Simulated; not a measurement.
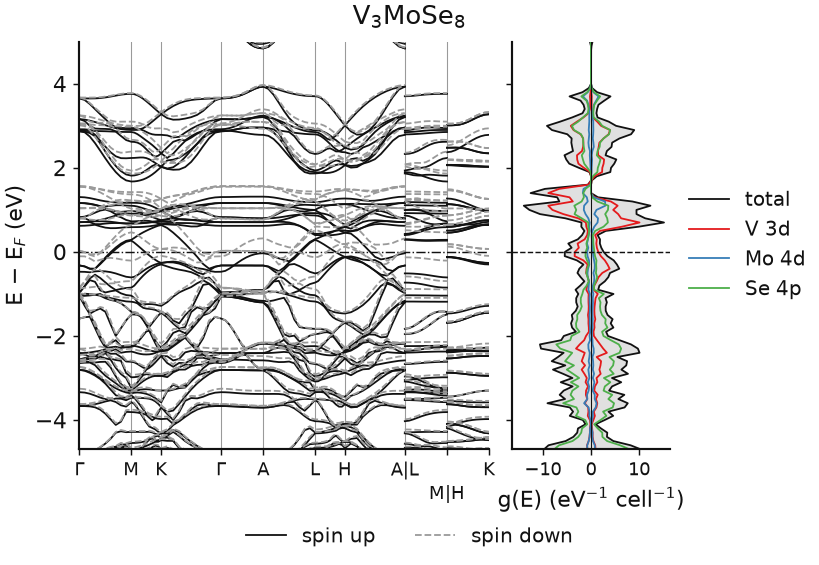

Band structure and density of states. Energies are counted from the Fermi level. The partial curves are projected on Löwdin-orthogonalised atomic shells. Spin-down states are drawn negative.

Question: Which Bravais lattice do the labels of the path belong to?

Answer: A hexagonal (primitive) lattice: the path Γ–M–K–Γ–A–L–H–A|L–M|H–K runs through the special points of its Brillouin zone.

System: V3MoSe8, space group P-3m1 (No. 164), 12 atoms in the cell.

Computed with an electronic-structure code: DFT PBE, scalar-relativistic, plane waves, PAW, spin-polarised, 6×6×6 k mesh, Gaussian smearing of 0.1 eV.

Question: Is there a gap at the Fermi level?

Answer: A metal: bands cross the Fermi level along this path.

The structure is an invented one, so it need not be a known or stable phase.

Cost: the run behind this (12 atoms in its input, 3 SCF iterations) needed 4.1 min of wall time on 4 threads of Arm Neoverse N1, with a peak memory of 2.9 GiB. The host was shared, and the program was a development build.
